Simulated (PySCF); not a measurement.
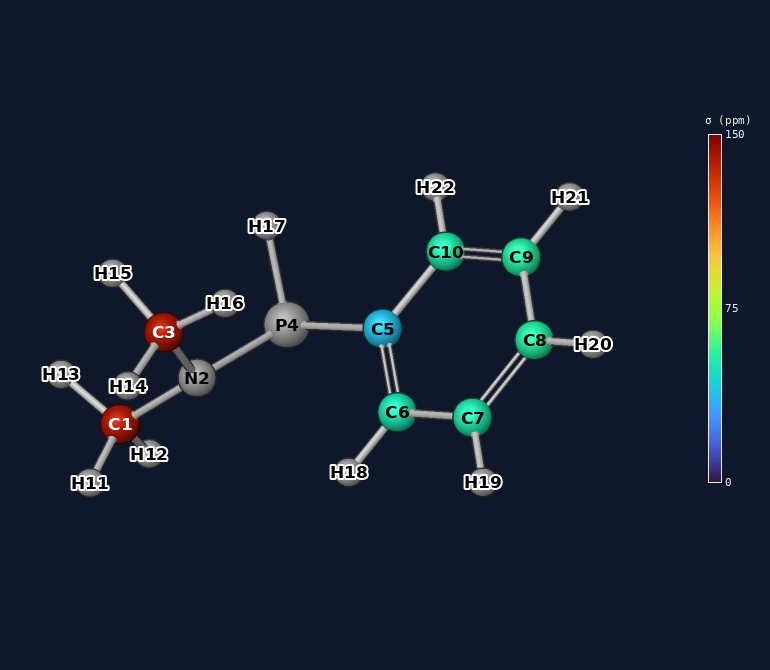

Atoms are coloured by their isotropic NMR shieldings (C only, the others grey). The computed structure is the end point of a GFN2-xTB optimisation. No frequency run is at hand to confirm it as a minimum. Properties computed with GIAO PBE0/pcSseg-1 NMR shielding, non-relativistic, gas phase (PySCF 2.14.0).

Give the isotropic NMR shieldings of the C atoms atom by atom.

```json
{"atom": "C1", "σ (ppm)": "139.7"}
{"atom": "C3", "σ (ppm)": "140.6"}
{"atom": "C5", "σ (ppm)": "38.8"}
{"atom": "C6", "σ (ppm)": "50.7"}
{"atom": "C7", "σ (ppm)": "52.7"}
{"atom": "C8", "σ (ppm)": "54.0"}
{"atom": "C9", "σ (ppm)": "53.9"}
{"atom": "C10", "σ (ppm)": "52.2"}
```

The geometry is semi-empirical. Around P such bond lengths and angles can be off by a tenth of an ångström or more and by several degrees, and values that hang on the shape move with them.

The PBE0/pcSseg-1 NMR shielding run behind this (22 atoms in its input) took 50 s (wall time) on one thread (processor not recorded).
